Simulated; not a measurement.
# Run report: AlPNH$_{7}$, molecular dynamics (part 1 of 3)

- system: AlPNH$_{7}$
- method: RKS r2SCAN-D4/6-31G*

It belongs to a series of runs on one base structure; here: dynamics from the highest image of the converged band. Figures and captions count atoms from 1; the log counts them from 0 in places.

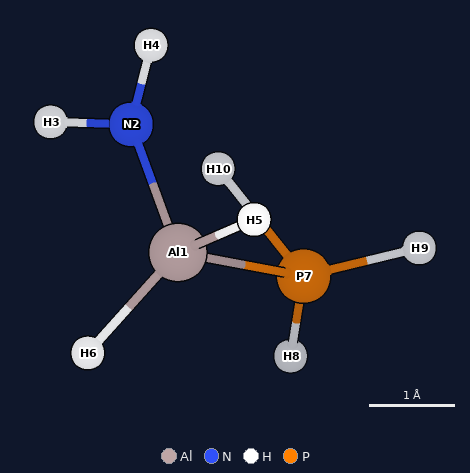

Figure 1. The structure as given in the input (ball-and-stick view, seen at a tilt; atoms are numbered from 1 in the order of the input). Sticks mark near contacts. Bond lengths as drawn: Al–H 1.59 to 1.60 Å, Al–N 1.92 Å, Al–P 2.50 Å, H–N 1.02 Å and H–P 1.41 to 1.62 Å.

### Key numbers

| quantity | value |
| --- | --- |
| outcome | finished |
| mean temperature over the second half | 572 K |
| trajectory | 200 steps, 100 fs |
| ensemble | nve |
| temperature in the input | 100.0 K |
| time step | 0.5 fs |
| potential energy (last step) | −17486.3121 eV |
| mean-field energy (last step) | −17486.2715 eV |
| largest force (length of the vector) (last step) | 1.309 eV/Å |
| hardware | 1 thread of Intel Xeon @ 2.60GHz (Ice Lake), 24 GiB of memory available, shared host |
| wall time | 11 min |
| peak memory | 0.14 GiB |

So short a trajectory is not equilibrated.

### Input file
```yaml
crystal:
  periodic: [false, false, false]
  atoms:
    - { symbol: Al, position_ang: [0.238259, 0.302603, 0.20129] }
    - { symbol: "N", position_ang: [-0.122512, -0.261828, 1.997048] }
    - { symbol: H, position_ang: [-0.846208, -0.960003, 2.161735] }
    - { symbol: H, position_ang: [0.6619, -0.474977, 2.611673] }
    - { symbol: H, position_ang: [1.791843, 0.487652, -0.104599] }
    - { symbol: H, position_ang: [-0.850334, -0.234378, -0.833945] }
    - { symbol: P, position_ang: [-0.651505, 2.438423, 1.154749] }
    - { symbol: H, position_ang: [-1.928009, 2.995389, 0.92304] }
    - { symbol: H, position_ang: [0.076775, 3.570096, 1.584283] }
    - { symbol: H, position_ang: [-0.619105, 1.185123, 2.185027] }
basis:
  gaussian: { orbitals: "6-31G*" }
hamiltonian:
  xc: r2scan
  dispersion: d4
md:
  timestep: 0.5
  n_steps: 200
  ensemble: nve
  temperature: 100.0
  initial_velocities: maxwell_boltzmann
  seed: 8043
```

Launch command:
```bash
dft run input.yaml --threads 1 --pin off --max-ram 2048MiB --backend cpu --events-out ev --progress --plain --runs-dir out
```

### Log
```
Engine: dft, x86_64-unknown-linux-gnu
Functional definition: r2SCAN
  parameter k0 = 0.174
  parameter k1 = 0.065
  parameter a1 = 4.9479
  exchange = r2scan_x(k0 = k0, k1 = k1, a1 = a1)
  correlation = r2scan_c
918 factors; their error is unknown
mean field evaluation 1: about -17479.4358 eV, gradient 5.6e1 eV
mean field evaluation 2: about -17460.8240 eV, gradient 9.8e1 eV
mean field evaluation 4: about -17485.7085 eV, gradient 4.8e0 eV
mean field evaluation 8: about -17485.7916 eV, gradient 4.0e-2 eV
mean field evaluation 16: about -17485.7632 eV, gradient 1.5e-5 eV
mean field -17485.76320192 eV, -642.5899453946 hartree, gradient 1.5e-5 eV, S^2 0.000000; 0 other end points of the search recorded, 0 dependent functions left out
the calculation of the forces begins
reference -17485.76321546 eV, -642.5899458922 hartree; 21, 21 occupied and 46, 46 virtual orbitals, 918 factors
md step     0: t =     0.00 fs  T =   100.0 K  F+E_penalty+E_count = -17485.80892754 eV  E_kin = 0.103408 eV  conserved = -17485.70551954 eV  (26 SCF iters)
these checks for a lower state are left out or cut short: starts, cluster_reference, orbital_swaps, neighbouring_geometries, increment
918 factors; their error is unknown
mean field -17485.76190057 eV, -642.5898975709 hartree, gradient 6.7e-6 eV, S^2 0.000000; 0 other end points of the search recorded, 0 dependent functions left out
the calculation of the forces begins
reference -17485.76191411 eV, -642.5898980683 hartree; 21, 21 occupied and 46, 46 virtual orbitals, 918 factors
md step     1: t =     0.50 fs  T =    98.8 K  F+E_penalty+E_count = -17485.80764065 eV  E_kin = 0.102131 eV  conserved = -17485.70551009 eV  (29 SCF iters)
[... from here on the SCF iterations and repeated set-up lines of each step are left out, up to the last step ...]
md step     2: t =     1.00 fs  T =    95.5 K  F+E_penalty+E_count = -17485.80424517 eV  E_kin = 0.098763 eV  conserved = -17485.70548206 eV  (29 SCF iters)
md step     3: t =     1.50 fs  T =    90.7 K  F+E_penalty+E_count = -17485.79918617 eV  E_kin = 0.093745 eV  conserved = -17485.70544153 eV  (29 SCF iters)
md step     4: t =     2.00 fs  T =    84.8 K  F+E_penalty+E_count = -17485.79310495 eV  E_kin = 0.087708 eV  conserved = -17485.70539703 eV  (29 SCF iters)
md step     5: t =     2.50 fs  T =    78.7 K  F+E_penalty+E_count = -17485.78670495 eV  E_kin = 0.081348 eV  conserved = -17485.70535735 eV  (22 SCF iters)
md step     6: t =     3.00 fs  T =    72.8 K  F+E_penalty+E_count = -17485.78061363 eV  E_kin = 0.075284 eV  conserved = -17485.70532926 eV  (23 SCF iters)
md step     7: t =     3.50 fs  T =    67.7 K  F+E_penalty+E_count = -17485.77527677 eV  E_kin = 0.069961 eV  conserved = -17485.70531584 eV  (23 SCF iters)
md step     8: t =     4.00 fs  T =    63.4 K  F+E_penalty+E_count = -17485.77091014 eV  E_kin = 0.065594 eV  conserved = -17485.70531596 eV  (22 SCF iters)
md step     9: t =     4.50 fs  T =    60.1 K  F+E_penalty+E_count = -17485.76751631 eV  E_kin = 0.062191 eV  conserved = -17485.70532526 eV  (22 SCF iters)
md step    10: t =     5.00 fs  T =    57.6 K  F+E_penalty+E_count = -17485.76495231 eV  E_kin = 0.059614 eV  conserved = -17485.70533814 eV  (23 SCF iters)
md step    11: t =     5.50 fs  T =    55.8 K  F+E_penalty+E_count = -17485.76301799 eV  E_kin = 0.057668 eV  conserved = -17485.70534956 eV  (23 SCF iters)
md step    12: t =     6.00 fs  T =    54.3 K  F+E_penalty+E_count = -17485.76153227 eV  E_kin = 0.056175 eV  conserved = -17485.70535693 eV  (23 SCF iters)
md step    13: t =     6.50 fs  T =    53.2 K  F+E_penalty+E_count = -17485.76037211 eV  E_kin = 0.055011 eV  conserved = -17485.70536100 eV  (23 SCF iters)
md step    14: t =     7.00 fs  T =    52.3 K  F+E_penalty+E_count = -17485.75946707 eV  E_kin = 0.054104 eV  conserved = -17485.70536335 eV  (23 SCF iters)
md step    15: t =     7.50 fs  T =    51.6 K  F+E_penalty+E_count = -17485.75877001 eV  E_kin = 0.053404 eV  conserved = -17485.70536649 eV  (23 SCF iters)
md step    16: t =     8.00 fs  T =    51.1 K  F+E_penalty+E_count = -17485.75822398 eV  E_kin = 0.052852 eV  conserved = -17485.70537158 eV  (23 SCF iters)
md step    17: t =     8.50 fs  T =    50.6 K  F+E_penalty+E_count = -17485.75774973 eV  E_kin = 0.052372 eV  conserved = -17485.70537735 eV  (23 SCF iters)
md step    18: t =     9.00 fs  T =    50.2 K  F+E_penalty+E_count = -17485.75726042 eV  E_kin = 0.051879 eV  conserved = -17485.70538172 eV  (22 SCF iters)
md step    19: t =     9.50 fs  T =    49.6 K  F+E_penalty+E_count = -17485.75669058 eV  E_kin = 0.051307 eV  conserved = -17485.70538337 eV  (22 SCF iters)
md step    20: t =    10.00 fs  T =    49.0 K  F+E_penalty+E_count = -17485.75601868 eV  E_kin = 0.050637 eV  conserved = -17485.70538198 eV  (22 SCF iters)
md step    21: t =    10.50 fs  T =    48.2 K  F+E_penalty+E_count = -17485.75527036 eV  E_kin = 0.049891 eV  conserved = -17485.70537896 eV  (27 SCF iters)
md step    22: t =    11.00 fs  T =    47.5 K  F+E_penalty+E_count = -17485.75449674 eV  E_kin = 0.049120 eV  conserved = -17485.70537660 eV  (22 SCF iters)
md step    23: t =    11.50 fs  T =    46.8 K  F+E_penalty+E_count = -17485.75373885 eV  E_kin = 0.048362 eV  conserved = -17485.70537714 eV  (23 SCF iters)
md step    24: t =    12.00 fs  T =    46.0 K  F+E_penalty+E_count = -17485.75299489 eV  E_kin = 0.047614 eV  conserved = -17485.70538101 eV  (30 SCF iters)
md step    25: t =    12.50 fs  T =    45.3 K  F+E_penalty+E_count = -17485.75221026 eV  E_kin = 0.046823 eV  conserved = -17485.70538712 eV  (30 SCF iters)
md step    26: t =    13.00 fs  T =    44.4 K  F+E_penalty+E_count = -17485.75129825 eV  E_kin = 0.045905 eV  conserved = -17485.70539294 eV  (30 SCF iters)
md step    27: t =    13.50 fs  T =    43.3 K  F+E_penalty+E_count = -17485.75018756 eV  E_kin = 0.044795 eV  conserved = -17485.70539298 eV  (30 SCF iters)
md step    28: t =    14.00 fs  T =    42.1 K  F+E_penalty+E_count = -17485.74889061 eV  E_kin = 0.043506 eV  conserved = -17485.70538437 eV  (30 SCF iters)
md step    29: t =    14.50 fs  T =    40.8 K  F+E_penalty+E_count = -17485.74755429 eV  E_kin = 0.042188 eV  conserved = -17485.70536598 eV  (30 SCF iters)
md step    30: t =    15.00 fs  T =    39.8 K  F+E_penalty+E_count = -17485.74647676 eV  E_kin = 0.041137 eV  conserved = -17485.70534018 eV  (30 SCF iters)
md step    31: t =    15.50 fs  T =    39.4 K  F+E_penalty+E_count = -17485.74606947 eV  E_kin = 0.040757 eV  conserved = -17485.70531291 eV  (30 SCF iters)
md step    32: t =    16.00 fs  T =    40.1 K  F+E_penalty+E_count = -17485.74676604 eV  E_kin = 0.041475 eV  conserved = -17485.70529129 eV  (23 SCF iters)
md step    33: t =    16.50 fs  T =    42.2 K  F+E_penalty+E_count = -17485.74890639 eV  E_kin = 0.043624 eV  conserved = -17485.70528220 eV  (23 SCF iters)
md step    34: t =    17.00 fs  T =    45.8 K  F+E_penalty+E_count = -17485.75263290 eV  E_kin = 0.047344 eV  conserved = -17485.70528905 eV  (23 SCF iters)
md step    35: t =    17.50 fs  T =    50.8 K  F+E_penalty+E_count = -17485.75784095 eV  E_kin = 0.052531 eV  conserved = -17485.70530972 eV  (30 SCF iters)
md step    36: t =    18.00 fs  T =    56.9 K  F+E_penalty+E_count = -17485.76420717 eV  E_kin = 0.058869 eV  conserved = -17485.70533832 eV  (30 SCF iters)
md step    37: t =    18.50 fs  T =    63.7 K  F+E_penalty+E_count = -17485.77128345 eV  E_kin = 0.065917 eV  conserved = -17485.70536664 eV  (30 SCF iters)
md step    38: t =    19.00 fs  T =    70.8 K  F+E_penalty+E_count = -17485.77862597 eV  E_kin = 0.073239 eV  conserved = -17485.70538700 eV  (30 SCF iters)
md step    39: t =    19.50 fs  T =    77.9 K  F+E_penalty+E_count = -17485.78591469 eV  E_kin = 0.080520 eV  conserved = -17485.70539476 eV  (29 SCF iters)
md step    40: t =    20.00 fs  T =    84.7 K  F+E_penalty+E_count = -17485.79302722 eV  E_kin = 0.087638 eV  conserved = -17485.70538918 eV  (28 SCF iters)
md step    41: t =    20.50 fs  T =    91.6 K  F+E_penalty+E_count = -17485.80005194 eV  E_kin = 0.094679 eV  conserved = -17485.70537259 eV  (27 SCF iters)
md step    42: t =    21.00 fs  T =    98.5 K  F+E_penalty+E_count = -17485.80724822 eV  E_kin = 0.101898 eV  conserved = -17485.70535005 eV  (27 SCF iters)
md step    43: t =    21.50 fs  T =   106.0 K  F+E_penalty+E_count = -17485.81497237 eV  E_kin = 0.109645 eV  conserved = -17485.70532697 eV  (28 SCF iters)
md step    44: t =    22.00 fs  T =   114.4 K  F+E_penalty+E_count = -17485.82359794 eV  E_kin = 0.118291 eV  conserved = -17485.70530695 eV  (28 SCF iters)
md step    45: t =    22.50 fs  T =   123.9 K  F+E_penalty+E_count = -17485.83345417 eV  E_kin = 0.128162 eV  conserved = -17485.70529191 eV  (28 SCF iters)
md step    46: t =    23.00 fs  T =   134.9 K  F+E_penalty+E_count = -17485.84479265 eV  E_kin = 0.139510 eV  conserved = -17485.70528255 eV  (28 SCF iters)
md step    47: t =    23.50 fs  T =   147.5 K  F+E_penalty+E_count = -17485.85778021 eV  E_kin = 0.152502 eV  conserved = -17485.70527815 eV  (28 SCF iters)
md step    48: t =    24.00 fs  T =   161.7 K  F+E_penalty+E_count = -17485.87250808 eV  E_kin = 0.167230 eV  conserved = -17485.70527849 eV  (28 SCF iters)
md step    49: t =    24.50 fs  T =   177.7 K  F+E_penalty+E_count = -17485.88899580 eV  E_kin = 0.183711 eV  conserved = -17485.70528465 eV  (28 SCF iters)
md step    50: t =    25.00 fs  T =   195.2 K  F+E_penalty+E_count = -17485.90717777 eV  E_kin = 0.201879 eV  conserved = -17485.70529881 eV  (28 SCF iters)
md step    51: t =    25.50 fs  T =   214.2 K  F+E_penalty+E_count = -17485.92687253 eV  E_kin = 0.221549 eV  conserved = -17485.70532342 eV  (28 SCF iters)
md step    52: t =    26.00 fs  T =   234.4 K  F+E_penalty+E_count = -17485.94774458 eV  E_kin = 0.242384 eV  conserved = -17485.70536030 eV  (28 SCF iters)
md step    53: t =    26.50 fs  T =   255.2 K  F+E_penalty+E_count = -17485.96928348 eV  E_kin = 0.263876 eV  conserved = -17485.70540726 eV  (28 SCF iters)
md step    54: t =    27.00 fs  T =   276.0 K  F+E_penalty+E_count = -17485.99082833 eV  E_kin = 0.285364 eV  conserved = -17485.70546423 eV  (28 SCF iters)
md step    55: t =    27.50 fs  T =   296.0 K  F+E_penalty+E_count = -17486.01159599 eV  E_kin = 0.306071 eV  conserved = -17485.70552454 eV  (28 SCF iters)
md step    56: t =    28.00 fs  T =   314.5 K  F+E_penalty+E_count = -17486.03079820 eV  E_kin = 0.325231 eV  conserved = -17485.70556768 eV  (28 SCF iters)
md step    57: t =    28.50 fs  T =   331.0 K  F+E_penalty+E_count = -17486.04786183 eV  E_kin = 0.342266 eV  conserved = -17485.70559577 eV  (28 SCF iters)
md step    58: t =    29.00 fs  T =   345.1 K  F+E_penalty+E_count = -17486.06249165 eV  E_kin = 0.356895 eV  conserved = -17485.70559696 eV  (28 SCF iters)
md step    59: t =    29.50 fs  T =   357.1 K  F+E_penalty+E_count = -17486.07478712 eV  E_kin = 0.369219 eV  conserved = -17485.70556846 eV  (28 SCF iters)
md step    60: t =    30.00 fs  T =   367.2 K  F+E_penalty+E_count = -17486.08526446 eV  E_kin = 0.379743 eV  conserved = -17485.70552186 eV  (28 SCF iters)
md step    61: t =    30.50 fs  T =   376.4 K  F+E_penalty+E_count = -17486.09470578 eV  E_kin = 0.389237 eV  conserved = -17485.70546903 eV  (27 SCF iters)
md step    62: t =    31.00 fs  T =   385.4 K  F+E_penalty+E_count = -17486.10394157 eV  E_kin = 0.398506 eV  conserved = -17485.70543537 eV  (27 SCF iters)
md step    63: t =    31.50 fs  T =   394.6 K  F+E_penalty+E_count = -17486.11352316 eV  E_kin = 0.408090 eV  conserved = -17485.70543296 eV  (28 SCF iters)
md step    64: t =    32.00 fs  T =   404.3 K  F+E_penalty+E_count = -17486.12353033 eV  E_kin = 0.418065 eV  conserved = -17485.70546555 eV  (28 SCF iters)
md step    65: t =    32.50 fs  T =   413.9 K  F+E_penalty+E_count = -17486.13350652 eV  E_kin = 0.427978 eV  conserved = -17485.70552879 eV  (28 SCF iters)
md step    66: t =    33.00 fs  T =   422.6 K  F+E_penalty+E_count = -17486.14256568 eV  E_kin = 0.436966 eV  conserved = -17485.70560014 eV  (28 SCF iters)
md step    67: t =    33.50 fs  T =   429.4 K  F+E_penalty+E_count = -17486.14970645 eV  E_kin = 0.444046 eV  conserved = -17485.70566023 eV  (28 SCF iters)
md step    68: t =    34.00 fs  T =   433.7 K  F+E_penalty+E_count = -17486.15414532 eV  E_kin = 0.448461 eV  conserved = -17485.70568417 eV  (28 SCF iters)
md step    69: t =    34.50 fs  T =   435.1 K  F+E_penalty+E_count = -17486.15564109 eV  E_kin = 0.449975 eV  conserved = -17485.70566629 eV  (28 SCF iters)
md step    70: t =    35.00 fs  T =   434.2 K  F+E_penalty+E_count = -17486.15459216 eV  E_kin = 0.448978 eV  conserved = -17485.70561385 eV  (28 SCF iters)
md step    71: t =    35.50 fs  T =   431.7 K  F+E_penalty+E_count = -17486.15194828 eV  E_kin = 0.446413 eV  conserved = -17485.70553569 eV  (28 SCF iters)
md step    72: t =    36.00 fs  T =   429.0 K  F+E_penalty+E_count = -17486.14903730 eV  E_kin = 0.443587 eV  conserved = -17485.70544980 eV  (28 SCF iters)
md step    73: t =    36.50 fs  T =   427.4 K  F+E_penalty+E_count = -17486.14730371 eV  E_kin = 0.441933 eV  conserved = -17485.70537060 eV  (28 SCF iters)
md step    74: t =    37.00 fs  T =   428.2 K  F+E_penalty+E_count = -17486.14807999 eV  E_kin = 0.442772 eV  conserved = -17485.70530782 eV  (28 SCF iters)
md step    75: t =    37.50 fs  T =   432.4 K  F+E_penalty+E_count = -17486.15242489 eV  E_kin = 0.447157 eV  conserved = -17485.70526800 eV  (28 SCF iters)
md step    76: t =    38.00 fs  T =   440.7 K  F+E_penalty+E_count = -17486.16102026 eV  E_kin = 0.455766 eV  conserved = -17485.70525392 eV  (29 SCF iters)
md step    77: t =    38.50 fs  T =   453.4 K  F+E_penalty+E_count = -17486.17411870 eV  E_kin = 0.468851 eV  conserved = -17485.70526742 eV  (28 SCF iters)
md step    78: t =    39.00 fs  T =   470.2 K  F+E_penalty+E_count = -17486.19151655 eV  E_kin = 0.486208 eV  conserved = -17485.70530868 eV  (28 SCF iters)
md step    79: t =    39.50 fs  T =   490.5 K  F+E_penalty+E_count = -17486.21255094 eV  E_kin = 0.507174 eV  conserved = -17485.70537649 eV  (28 SCF iters)
md step    80: t =    40.00 fs  T =   513.2 K  F+E_penalty+E_count = -17486.23612662 eV  E_kin = 0.530660 eV  conserved = -17485.70546632 eV  (28 SCF iters)
md step    81: t =    40.50 fs  T =   536.9 K  F+E_penalty+E_count = -17486.26079005 eV  E_kin = 0.555219 eV  conserved = -17485.70557073 eV  (27 SCF iters)
md step    82: t =    41.00 fs  T =   560.1 K  F+E_penalty+E_count = -17486.28486025 eV  E_kin = 0.579182 eV  conserved = -17485.70567787 eV  (28 SCF iters)
md step    83: t =    41.50 fs  T =   581.1 K  F+E_penalty+E_count = -17486.30662846 eV  E_kin = 0.600857 eV  conserved = -17485.70577188 eV  (28 SCF iters, 3 dispersion substeps)
md step    84: t =    42.00 fs  T =   598.4 K  F+E_penalty+E_count = -17486.32461338 eV  E_kin = 0.618779 eV  conserved = -17485.70583465 eV  (28 SCF iters, 3 dispersion substeps)
md step    85: t =    42.50 fs  T =   611.2 K  F+E_penalty+E_count = -17486.33783522 eV  E_kin = 0.631982 eV  conserved = -17485.70585303 eV  (28 SCF iters, 3 dispersion substeps)
md step    86: t =    43.00 fs  T =   619.1 K  F+E_penalty+E_count = -17486.34603104 eV  E_kin = 0.640211 eV  conserved = -17485.70582013 eV  (28 SCF iters, 3 dispersion substeps)
md step    87: t =    43.50 fs  T =   622.8 K  F+E_penalty+E_count = -17486.34974229 eV  E_kin = 0.643999 eV  conserved = -17485.70574372 eV  (28 SCF iters, 3 dispersion substeps)
md step    88: t =    44.00 fs  T =   623.3 K  F+E_penalty+E_count = -17486.35018908 eV  E_kin = 0.644543 eV  conserved = -17485.70564599 eV  (28 SCF iters, 3 dispersion substeps)
md step    89: t =    44.50 fs  T =   622.2 K  F+E_penalty+E_count = -17486.34892346 eV  E_kin = 0.643366 eV  conserved = -17485.70555779 eV  (28 SCF iters, 3 dispersion substeps)
```
